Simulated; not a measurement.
# C$_{2}$H$_{8}$AlN: nudged elastic band

System: C$_{2}$H$_{8}$AlN.
Method: RKS PBE0-D4/def2-SVP.

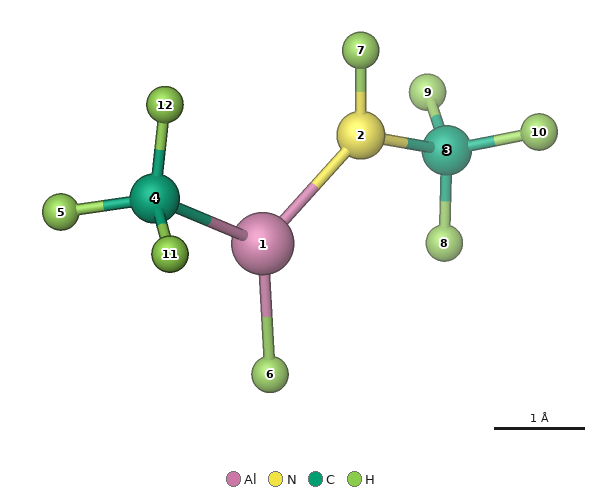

*The structure as given in the input (ball-and-stick view, seen at a tilt; atoms are numbered from 1 in the order of the input). Sticks mark near contacts.*

Bond lengths as drawn: Al–C 1.95 Å, Al–H 1.59 Å, Al–N 1.77 Å, C–H 1.09 to 1.10 Å, C–N 1.45 Å and H–N 1.01 Å.

Input file
```yaml
crystal:
  periodic: [false, false, false]
  atoms:
    - {symbol: Al, position_ang: [-0.683551, 0.526603, -0.050408]}
    - {symbol: N, position_ang: [0.559520, -0.733925, -0.120698]}
    - {symbol: C, position_ang: [0.518958, -1.993246, -0.831566]}
    - {symbol: C, position_ang: [-0.364527, 2.144800, 0.990825]}
    - {symbol: H, position_ang: [-0.402444, 3.035054, 0.354517]}
    - {symbol: H, position_ang: [-2.013049, 0.238274, -0.870736]}
    - {symbol: H, position_ang: [1.428287, -0.612671, 0.378837]}
    - {symbol: H, position_ang: [-0.433477, -2.088628, -1.358964]}
    - {symbol: H, position_ang: [1.314339, -2.076725, -1.582308]}
    - {symbol: H, position_ang: [0.605117, -2.856559, -0.160396]}
    - {symbol: H, position_ang: [-1.135045, 2.278426, 1.757027]}
    - {symbol: H, position_ang: [0.605975, 2.138697, 1.493870]}
basis:
  gaussian: {orbitals: def2-SVP}
hamiltonian: {xc: pbe0, dispersion: d4}
neb:
  images: 5
  climbing: true
  max_iterations: 30
  initial_path: idpp
  final_atoms:
    - {symbol: Al, position_ang: [-1.084780, 0.353348, 0.778009]}
    - {symbol: N, position_ang: [0.646258, -0.548271, 0.233788]}
    - {symbol: C, position_ang: [0.605013, -1.267852, -1.051856]}
    - {symbol: C, position_ang: [-0.780761, 2.125478, 0.679734]}
    - {symbol: H, position_ang: [1.291954, 0.236161, 0.181869]}
    - {symbol: H, position_ang: [-2.088213, -0.848331, 1.036034]}
    - {symbol: H, position_ang: [0.994663, -1.162749, 0.963483]}
    - {symbol: H, position_ang: [0.287535, -0.571530, -1.827481]}
    - {symbol: H, position_ang: [1.576593, -1.690157, -1.316789]}
    - {symbol: H, position_ang: [-0.131226, -2.068645, -0.985534]}
    - {symbol: H, position_ang: [-1.507275, 2.902503, 0.900771]}
```

Run on 4 threads of Intel Xeon @ 2.50GHz, 180 GiB of memory available, shared host.

Launch command:
```bash
dft run in.yaml --threads 4 --pin off --events-out ev --progress --plain --max-ram 9574MiB
```

The program's output
```
Error: invalid value for `neb.final_atoms`: lists 11 atoms but crystal.atoms has 12 — the final endpoint must contain the same atoms in the same order
```

What the run reported

| quantity | value |
| --- | --- |
| outcome | refused by the program |

What went wrong

A setting was made wrong on purpose: end lacks an atom. The program refused the input: “invalid value for `neb.final_atoms`: lists 11 atoms but crystal.atoms has 12 — the final endpoint must contain the same atoms in the same order”

Cost: the run behind this (12 atoms in its input) lasted 0.05 s of wall time on 4 threads of Intel Xeon at 2.5 GHz. The machine was shared with other jobs. The program was a development build.
